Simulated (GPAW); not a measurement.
**Work function of 1T-CrSe2 monolayer at several levels**

Aim: the work function of both faces of 1T-CrSe2 monolayer, and its spread over functionals and bases.

Main program and level: GPAW 26.7.0; GPAW, PAW setups; layer in a repeated cell with vacuum, relaxation of atoms and in-plane cell, in the first sound run; inputs show where later runs differ.

## (1) The structure

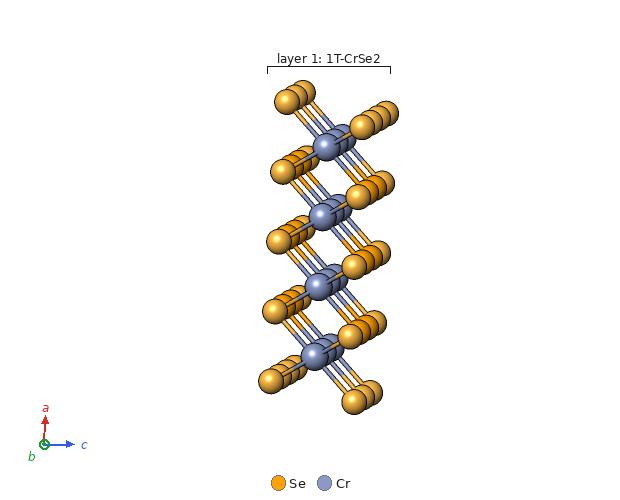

The starting structure, seen from the side, with the c axis across the page (selenium orange, chromium light blue). 3×2×1 cells are drawn. Some periodic images of atoms are drawn too.

The cell holds 3 atoms: 2 Se and 1 Cr. Its edges and angles: a = 3.210 Å, b = 3.210 Å, c = 19.269 Å, α = 90.0°, β = 90.0°, γ = 120.0°. Vacuum lies along c.

## (2) Relaxation

The atoms are relaxed first, since the surface dipole, and with it the work function, follows the positions of the outer layers.

File run.py:

```python
import json
import numpy as np
from ase import Atoms
from ase.filters import FrechetCellFilter
from ase.optimize import BFGS
from gpaw import GPAW, PW

slab = Atoms(
    ['Se', 'Cr', 'Se'],
    positions=[
        [1.60500, 0.92665, 8.00000],
        [0.00000, 0.00000, 9.63436],
        [-0.00000, 1.85329, 11.26873]],
    cell=[[3.21, 0.0, 0.0], [-1.605, 2.77994, 0.0], [0.0, 0.0, 19.2687]],
    pbc=[True, True, True],
    magmoms=[0.0, 3.0, 0.0])

slab.calc = GPAW(mode=PW(600), xc='PBE', kpts={'size': (12, 12, 1), 'gamma': True},
                 occupations={'name': 'fermi-dirac', 'width': 0.05}, nbands='160%',
                 convergence={'density': 1e-05}, maxiter=200,
                 symmetry={'tolerance': 1e-3}, txt='slab.txt')
result = {}
# The in-plane cell is free; stress needs a cell that repeats along all three vectors
path = []
opt = BFGS(FrechetCellFilter(slab, mask=[1, 1, 0, 0, 0, 1]), maxstep=0.2)
opt.attach(lambda: path.append((slab.get_potential_energy(), slab.positions.tolist(), slab.get_forces().tolist())))
result['relaxed'] = bool(opt.run(fmax=0.02, steps=45))
result['path'] = path
result['cell'] = slab.cell.tolist()
print('in-plane lattice', slab.cell.cellpar().round(4)[[0, 1, 5]])
energy = slab.get_potential_energy()
fermi = slab.calc.get_fermi_level()
v = slab.calc.get_electrostatic_potential().mean((0, 1)) - fermi
n = slab.calc.get_pseudo_density().mean((0, 1))
L = slab.cell[2, 2]
z = np.arange(len(v)) * L / len(v)
low, high = slab.positions[:, 2].min(), slab.positions[:, 2].max()
below, above = np.interp([low - 5.8, high + 5.8], z, v)
slopes = [np.interp(x, z, np.gradient(v, z)) for x in (low - 5.8, high + 5.8)]
eps = np.array([[slab.calc.get_eigenvalues(k, s) for k in range(len(slab.calc.get_ibz_k_points()))]
                for s in range(slab.calc.get_number_of_spins())]) - fermi
top, bottom = eps[eps < 0].max(), eps[eps > 0].min()
dipole = slab.get_dipole_moment()[2]
print(f'energy {energy:.4f} eV, Fermi level {fermi:.4f} eV, dipole {dipole:.5f} e A')
print(f'potential 5.8 A off the faces, from the Fermi level: lower {below:.4f} eV, upper {above:.4f} eV')
print(f'slope of the potential there: lower {slopes[0]:.5f}, upper {slopes[1]:.5f} eV/A')
print(f'nearest levels on the mesh: {top:.4f} and {bottom:.4f} eV')
print('magnetic moment', round(slab.get_magnetic_moment(), 3))
result.update(energy=energy, fermi=fermi, dipole=dipole, below=below, above=above, slopes=slopes, edges=[top, bottom],
              z=z.tolist(), v=v.tolist(), n=n.tolist(), positions=slab.positions.tolist(),
              forces=slab.get_forces(apply_constraint=False).tolist(), moments=slab.get_magnetic_moments().tolist())
json.dump(result, open('result.json', 'w'))
```

Started as:

```
$ OMP_NUM_THREADS=1 OPENBLAS_NUM_THREADS=1 python run.py
```

Output:

```text
Step          Energy          fmax
BFGS:    0      -17.503067        1.044798
BFGS:    1      -17.533725        0.934067
BFGS:    2      -17.686934        0.632242
BFGS:    3      -17.700041        0.601320
BFGS:    4      -17.748520        0.247877
BFGS:    5      -17.755537        0.082355
BFGS:    6      -17.756047        0.006848
in-plane lattice [  3.4506   3.4506 120.    ]
energy -17.7457 eV, Fermi level -1.9403 eV, dipole 0.00052 e A
potential 5.8 A off the faces, from the Fermi level: lower 5.5571 eV, upper 5.5560 eV
slope of the potential there: lower 0.00021, upper 0.00029 eV/A
nearest levels on the mesh: -0.0055 and 0.0034 eV
magnetic moment 2.162
```

Wall time 8.8 min (1 thread of Arm Neoverse V1, shared host); peak memory 0.44 GiB.

This step gave:

```yaml
dipole_along_the_normal: 5.21e-4 e·Å
levels_nearest_the_fermi_level_on_the_mesh: -0.005548, 0.003428 eV from the Fermi level
site_moments: -0.1379, 2.402, -0.1379 μB
sum_of_the_site_moments: 2.127 μB
```

The electrostatic potential energy of an electron (without an applied field's), less the Fermi level, planar mean by z:

| z (Å) | electrostatic potential energy of an electron (without an applied field's), less the Fermi level, planar mean (eV) |
| --- | --- |
| 0 | 5.56 |
| 1 | 5.56 |
| 2 | 5.56 |
| 3 | 5.56 |
| 4 | 5.56 |
| 5 | 5.55 |
| 6 | 5.47 |
| 7 | 3.87 |
| 8 | -16.3 |
| 9 | -4.56 |
| 10 | -7.55 |
| 11 | -16.9 |
| 12 | 1.81 |
| 13 | 5.37 |
| 14 | 5.55 |
| 15 | 5.55 |
| 16 | 5.56 |
| 17 | 5.56 |
| 18 | 5.56 |
| 19 | 5.56 |

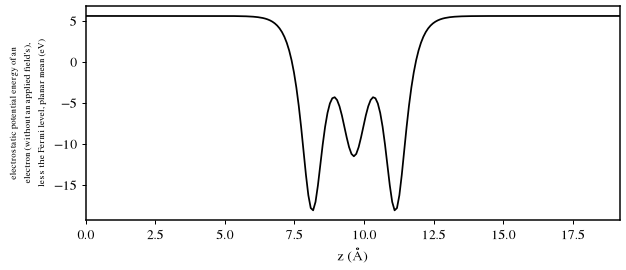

Electrostatic potential energy of an electron (without an applied field's), less the Fermi level, planar mean, plotted against z.

The pseudo valence density, planar mean oscillates, so the rows of the table below give means over windows of 0.95 Å about each position, cut where the curve ends. Its maxima inside the range that stand out by 2 % of the span (Å: e/Å³): 7.74: 0.355, 8.60: 0.425, 9.63: 0.488, 10.67: 0.425, 11.53: 0.355. Its minima: 8.09: 0.202, 9.12: 0.364, 10.15: 0.364, 11.18: 0.202.

The pseudo valence density, planar mean by z; means over each step:

| z (Å) | pseudo valence density, planar mean (e/Å³) |
| --- | --- |
| 4.27 | 3.7e-5 |
| 5.22 | 5.8e-4 |
| 6.17 | 0.0101 |
| 7.12 | 0.139 |
| 8.07 | 0.305 |
| 9.02 | 0.398 |
| 9.97 | 0.416 |
| 10.92 | 0.327 |
| 11.87 | 0.219 |
| 12.82 | 0.0226 |
| 13.77 | 0.00130 |
| 14.72 | 7.9e-5 |
| 15.67 | 5.2e-6 |

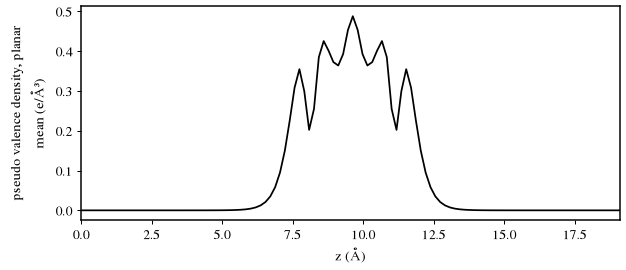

Pseudo valence density, planar mean against z.

Site moment by atom:

| atom | site moment (μB) |
| --- | --- |
| Se1 | -0.14 |
| Cr2 | 2.40 |
| Se3 | -0.14 |

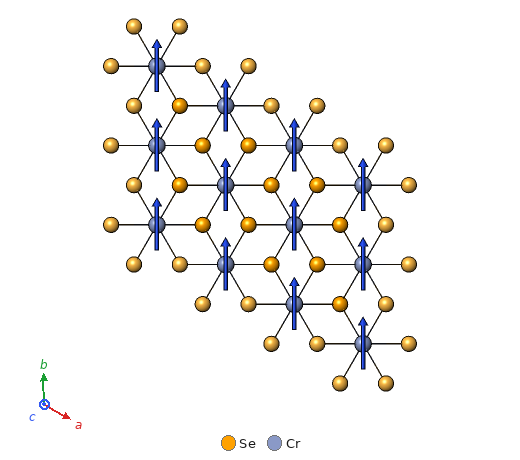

Site moment as arrows, the longest 2.40 μB. Up and down stand for the sign. Arrows give size and sign along the axis of quantisation, drawn up and down the page. 3×2×1 cells are drawn. Some periodic images of atoms are drawn too.

The relaxation lowered the energy of the cell by 0.254 eV (energies extrapolated to zero smearing; the optimiser's log prints free energies). The largest force left on a free atom is 0.0031 eV/Å.

## (3) Plane waves, PBE

The work function is the vacuum plateau of the electrostatic potential less the Fermi level; a dipole layer lets the two faces have plateaus of their own.

This step: GPAW, PAW setups; slab in vacuum (GPAW 26.7.0).

The cell differs from the one that the last finished run ended in (c 19.269 → 18.993 Å).

run.py: that of step 2 with these lines changed.

```diff
@@ -3,4 +3,2 @@
 from ase import Atoms
-from ase.filters import FrechetCellFilter
-from ase.optimize import BFGS
 from gpaw import GPAW, PW
@@ -10,22 +8,15 @@
     positions=[
-        [1.60500, 0.92665, 8.00000],
-        [0.00000, 0.00000, 9.63436],
-        [-0.00000, 1.85329, 11.26873]],
-    cell=[[3.21, 0.0, 0.0], [-1.605, 2.77994, 0.0], [0.0, 0.0, 19.2687]],
-    pbc=[True, True, True],
+        [1.72529, 0.99610, 8.00000],
+        [-0.00000, -0.00000, 9.49638],
+        [-0.00000, 1.99219, 10.99277]],
+    cell=[[3.45058, -0.0, 0.0], [-1.72529, 2.98829, 0.0], [0.0, 0.0, 18.9928]],
+    pbc=[True, True, False],
     magmoms=[0.0, 3.0, 0.0])
 
-slab.calc = GPAW(mode=PW(600), xc='PBE', kpts={'size': (12, 12, 1), 'gamma': True},
+slab.calc = GPAW(mode=PW(400), xc='PBE', kpts={'size': (12, 12, 1), 'gamma': True},
                  occupations={'name': 'fermi-dirac', 'width': 0.05}, nbands='160%',
                  convergence={'density': 1e-05}, maxiter=200,
+                 poissonsolver={'dipolelayer': 'xy'},
                  symmetry={'tolerance': 1e-3}, txt='slab.txt')
 result = {}
-# The in-plane cell is free; stress needs a cell that repeats along all three vectors
-path = []
-opt = BFGS(FrechetCellFilter(slab, mask=[1, 1, 0, 0, 0, 1]), maxstep=0.2)
-opt.attach(lambda: path.append((slab.get_potential_energy(), slab.positions.tolist(), slab.get_forces().tolist())))
-result['relaxed'] = bool(opt.run(fmax=0.02, steps=45))
-result['path'] = path
-result['cell'] = slab.cell.tolist()
-print('in-plane lattice', slab.cell.cellpar().round(4)[[0, 1, 5]])
 energy = slab.get_potential_energy()
```

Output:

```text
energy -17.6930 eV, Fermi level -1.8869 eV, dipole -0.00008 e A
potential 5.8 A off the faces, from the Fermi level: lower 5.5533 eV, upper 5.5589 eV
slope of the potential there: lower -0.00006, upper 0.00006 eV/A
nearest levels on the mesh: -0.0074 and 0.0041 eV
magnetic moment 2.161
```

The job ended after 42 s (1 thread; peak memory 0.23 GiB).

Numbers from this step:

```
dipole along the normal                    : -7.53e-5 e·Å
levels nearest the Fermi level on the mesh : -0.007403, 0.004127 eV from the Fermi level
upper work function                        : 5.559 eV
lower work function                        : 5.553 eV
site moments                               : -0.1379, 2.400, -0.1379 μB
sum of the site moments                    : 2.124 μB
```

The electrostatic potential energy of an electron (without an applied field's), less the Fermi level, planar mean by z:

| z (Å) | electrostatic potential energy of an electron (without an applied field's), less the Fermi level, planar mean (eV) |
| --- | --- |
| 0 | 5.56 |
| 1 | 5.55 |
| 2 | 5.55 |
| 3 | 5.55 |
| 4 | 5.55 |
| 5 | 5.55 |
| 6 | 5.43 |
| 7 | 3.00 |
| 8 | -18.0 |
| 9 | -5.73 |
| 10 | -5.64 |
| 11 | -18.0 |
| 12 | 3.06 |
| 13 | 5.43 |
| 14 | 5.55 |
| 15 | 5.56 |
| 16 | 5.56 |
| 17 | 5.56 |
| 18 | 5.56 |

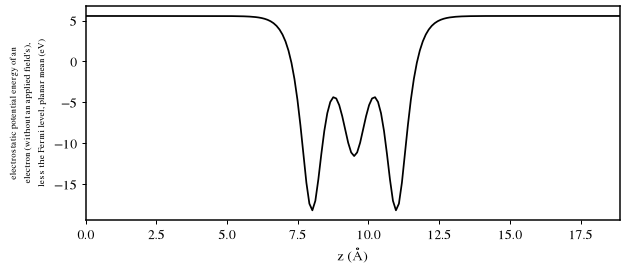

Electrostatic potential energy of an electron (without an applied field's), less the Fermi level, planar mean, plotted against z.

The pseudo valence density, planar mean oscillates, so the rows of the table below give means over windows of 1 Å about each position, cut where the curve ends. Its maxima inside the range that stand out by 2 % of the span (Å: e/Å³): 7.6: 0.355, 8.4: 0.426, 9.5: 0.488, 10.6: 0.426, 11.4: 0.355. Its minima: 8.0: 0.201, 8.9: 0.367, 10.1: 0.367, 11.0: 0.201.

The pseudo valence density, planar mean by z; means over each step:

| z (Å) | pseudo valence density, planar mean (e/Å³) |
| --- | --- |
| 4 | 2.6e-5 |
| 5 | 4.7e-4 |
| 6 | 0.00945 |
| 7 | 0.146 |
| 8 | 0.312 |
| 9 | 0.407 |
| 10 | 0.407 |
| 11 | 0.311 |
| 12 | 0.144 |
| 13 | 0.00929 |
| 14 | 4.5e-4 |
| 15 | 2.5e-5 |

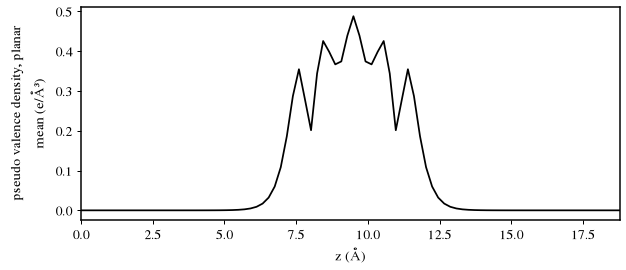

Pseudo valence density, planar mean, plotted against z.

The potential is flat to 5.8e-5 eV/Å where it is read, so the vacuum is wide enough.

## (4) OptPBE vdW: xc = "optPBE-vdW"

The same geometry under optPBE-vdW, to see how far the functional moves the levels against the vacuum (the van der Waals functionals take revPBE setups).

run.py: that of step 3 with these lines changed.

```diff
@@ -15,3 +15,3 @@
 
-slab.calc = GPAW(mode=PW(400), xc='PBE', kpts={'size': (12, 12, 1), 'gamma': True},
+slab.calc = GPAW(mode=PW(400), xc='optPBE-vdW', kpts={'size': (12, 12, 1), 'gamma': True},
                  occupations={'name': 'fermi-dirac', 'width': 0.05}, nbands='160%',
```

Output:

```text
energy -49.6266 eV, Fermi level -2.0587 eV, dipole -0.00008 e A
potential 5.8 A off the faces, from the Fermi level: lower 5.7813 eV, upper 5.7869 eV
slope of the potential there: lower -0.00006, upper 0.00006 eV/A
nearest levels on the mesh: -0.0000 and 0.0023 eV
magnetic moment 2.166
```

Elapsed: 54 s, on 1 thread; peak memory 0.36 GiB.

This step gave:

```
dipole along the normal                    : -7.55e-5 e·Å
levels nearest the Fermi level on the mesh : -3.36e-5, 0.002336 eV from the Fermi level
upper work function                        : 5.787 eV
lower work function                        : 5.781 eV
site moments                               : -0.1346, 2.398, -0.1346 μB
sum of the site moments                    : 2.129 μB
```

The electrostatic potential energy of an electron (without an applied field's), less the Fermi level, planar mean by z:

| z (Å) | electrostatic potential energy of an electron (without an applied field's), less the Fermi level, planar mean (eV) |
| --- | --- |
| 0 | 5.78 |
| 1 | 5.78 |
| 2 | 5.78 |
| 3 | 5.78 |
| 4 | 5.78 |
| 5 | 5.77 |
| 6 | 5.63 |
| 7 | 3.12 |
| 8 | -18.0 |
| 9 | -5.72 |
| 10 | -5.62 |
| 11 | -17.9 |
| 12 | 3.18 |
| 13 | 5.64 |
| 14 | 5.78 |
| 15 | 5.79 |
| 16 | 5.79 |
| 17 | 5.79 |
| 18 | 5.79 |

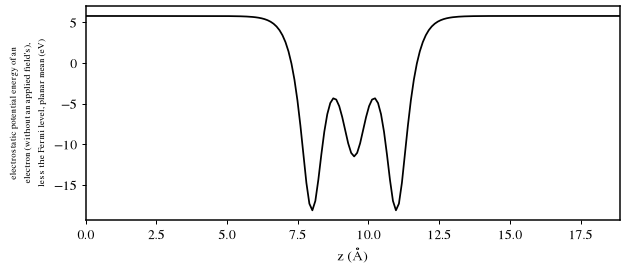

Electrostatic potential energy of an electron (without an applied field's), less the Fermi level, planar mean, plotted against z.

The pseudo valence density, planar mean oscillates, so the rows of the table below give means over windows of 2 Å about each position, cut where the curve ends. Its maxima inside the range that stand out by 2 % of the span (Å: e/Å³): 7.6: 0.354, 8.4: 0.425, 9.5: 0.490, 10.6: 0.425, 11.4: 0.354. Its minima: 8.0: 0.201, 8.9: 0.366, 10.1: 0.366, 11.0: 0.201.

Pseudo valence density, planar mean against z; means over each step:

| z (Å) | pseudo valence density, planar mean (e/Å³) |
| --- | --- |
| 2 | 0 |
| 4 | 7.7e-5 |
| 6 | 0.0221 |
| 8 | 0.309 |
| 10 | 0.393 |
| 12 | 0.148 |
| 14 | 0.00123 |
| 16 | 4.4e-6 |

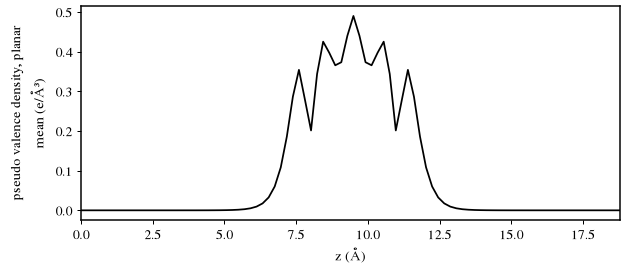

Pseudo valence density, planar mean against z.

Force by atom:

| atom | x (eV/Å) | y (eV/Å) | z (eV/Å) | size |
| --- | --- | --- | --- | --- |
| Se1 | 0.000 | 0.000 | -0.293 | 0.293 |
| Cr2 | 0.000 | 0.000 | 0.000 | 0.000 |
| Se3 | 0.000 | 0.000 | 0.293 | 0.293 |

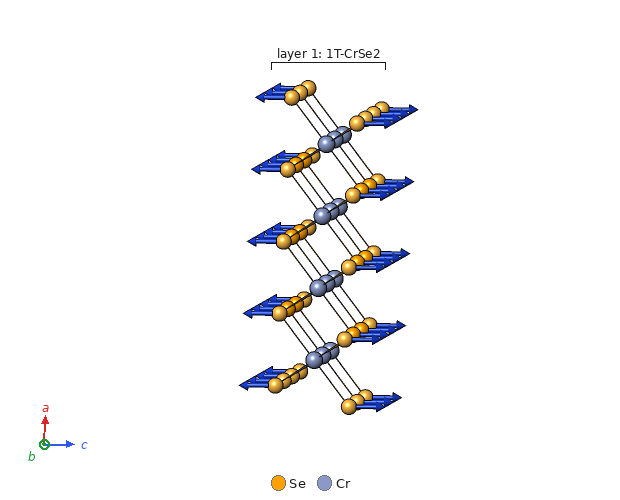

Force as arrows, the longest 0.293 eV/Å. 3×2×1 cells are drawn. Some periodic images of atoms are drawn too.

The upper face's work function is 5.787 eV, against 5.559 eV in the first plane-wave PBE run at this geometry.

## (5) Self-consistent run: xc = "vdW-DF2"

The same geometry under vdW-DF2, to see how far the functional moves the levels against the vacuum (the van der Waals functionals take revPBE setups).

run.py: that of step 4 with these lines changed.

```diff
@@ -15,3 +15,3 @@
 
-slab.calc = GPAW(mode=PW(400), xc='optPBE-vdW', kpts={'size': (12, 12, 1), 'gamma': True},
+slab.calc = GPAW(mode=PW(400), xc='vdW-DF2', kpts={'size': (12, 12, 1), 'gamma': True},
                  occupations={'name': 'fermi-dirac', 'width': 0.05}, nbands='160%',
```

Output:

```text
energy -194.6087 eV, Fermi level -2.1382 eV, dipole -0.00008 e A
potential 5.8 A off the faces, from the Fermi level: lower 5.9249 eV, upper 5.9304 eV
slope of the potential there: lower -0.00013, upper 0.00013 eV/A
nearest levels on the mesh: -0.0077 and 0.0011 eV
magnetic moment 2.163
```

Run time: 52 s. Hardware: 1 thread; peak memory 0.36 GiB.

Numbers from this step:

```yaml
dipole_along_the_normal: -7.56e-5 e·Å
levels_nearest_the_fermi_level_on_the_mesh: -0.007677, 0.001051 eV from the Fermi level
upper_work_function: 5.930 eV
lower_work_function: 5.925 eV
site_moments: -0.1150, 2.347, -0.1150 μB
sum_of_the_site_moments: 2.117 μB
```

The upper face's work function is 5.930 eV, against 5.559 eV in the first plane-wave PBE run at this geometry.

## (6) Self-consistent run: xc = "revPBE"

The same geometry under revPBE, to see how far the functional moves the levels against the vacuum.

run.py: that of step 5 with these lines changed.

```diff
@@ -15,3 +15,3 @@
 
-slab.calc = GPAW(mode=PW(400), xc='vdW-DF2', kpts={'size': (12, 12, 1), 'gamma': True},
+slab.calc = GPAW(mode=PW(400), xc='revPBE', kpts={'size': (12, 12, 1), 'gamma': True},
                  occupations={'name': 'fermi-dirac', 'width': 0.05}, nbands='160%',
```

Output:

```text
energy -16.7942 eV, Fermi level -1.8174 eV, dipole -0.00008 e A
potential 5.8 A off the faces, from the Fermi level: lower 5.4778 eV, upper 5.4834 eV
slope of the potential there: lower -0.00006, upper 0.00006 eV/A
nearest levels on the mesh: -0.0178 and 0.0011 eV
magnetic moment 2.172
```

Run time: 42 s. Hardware: 1 thread; peak memory 0.23 GiB.

Numbers from this step:

```yaml
dipole_along_the_normal: -7.59e-5 e·Å
levels_nearest_the_fermi_level_on_the_mesh: -0.01779, 0.001091 eV from the Fermi level
upper_work_function: 5.483 eV
lower_work_function: 5.478 eV
site_moments: -0.1453, 2.434, -0.1453 μB
sum_of_the_site_moments: 2.143 μB
```

The upper face's work function is 5.483 eV, against 5.559 eV in the first plane-wave PBE run at this geometry.

## (7) Self-consistent run: xc = "RPBE"

The same geometry under RPBE, to see how far the functional moves the levels against the vacuum.

run.py: that of step 6 with these lines changed.

```diff
@@ -15,3 +15,3 @@
 
-slab.calc = GPAW(mode=PW(400), xc='revPBE', kpts={'size': (12, 12, 1), 'gamma': True},
+slab.calc = GPAW(mode=PW(400), xc='RPBE', kpts={'size': (12, 12, 1), 'gamma': True},
                  occupations={'name': 'fermi-dirac', 'width': 0.05}, nbands='160%',
```

Output:

```text
energy -16.6416 eV, Fermi level -1.8166 eV, dipole -0.00008 e A
potential 5.8 A off the faces, from the Fermi level: lower 5.4861 eV, upper 5.4916 eV
slope of the potential there: lower -0.00006, upper 0.00006 eV/A
nearest levels on the mesh: -0.0009 and 0.0116 eV
magnetic moment 2.176
```

Elapsed: 42 s, on 1 thread; peak memory 0.23 GiB.

Numbers from this step:

* dipole along the normal: -7.61e-5 e·Å
* levels nearest the Fermi level on the mesh: -8.55e-4, 0.01164 eV from the Fermi level
* upper work function: 5.492 eV
* lower work function: 5.486 eV
* site moments: -0.1477, 2.445, -0.1477 μB
* sum of the site moments: 2.150 μB

Table of electrostatic potential energy of an electron (without an applied field's), less the Fermi level, planar mean by z:

| z (Å) | electrostatic potential energy of an electron (without an applied field's), less the Fermi level, planar mean (eV) |
| --- | --- |
| 0 | 5.49 |
| 2 | 5.49 |
| 4 | 5.49 |
| 6 | 5.35 |
| 8 | -18.1 |
| 10 | -5.72 |
| 12 | 3.00 |
| 14 | 5.48 |
| 16 | 5.49 |
| 18 | 5.49 |

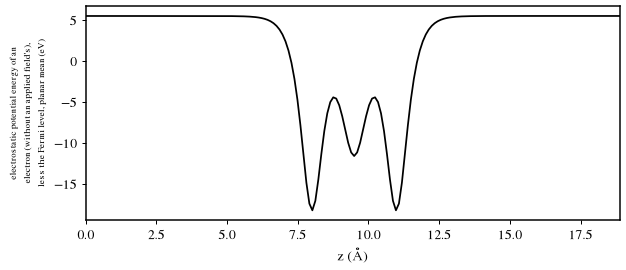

Electrostatic potential energy of an electron (without an applied field's), less the Fermi level, planar mean against z.

The upper face's work function is 5.492 eV, against 5.559 eV in the first plane-wave PBE run at this geometry.

(Continued in part 2 of 2.)

[Logs are printed without paths, hosts, clocks, repeated set-up lines and the standing remarks that a program may print on its own settings, such as how far it seeks lower states.]

[Hosts, paths, dates, database ids (printed as entryN), source tags and the programs' standing remarks are cut or masked in the printed files.]
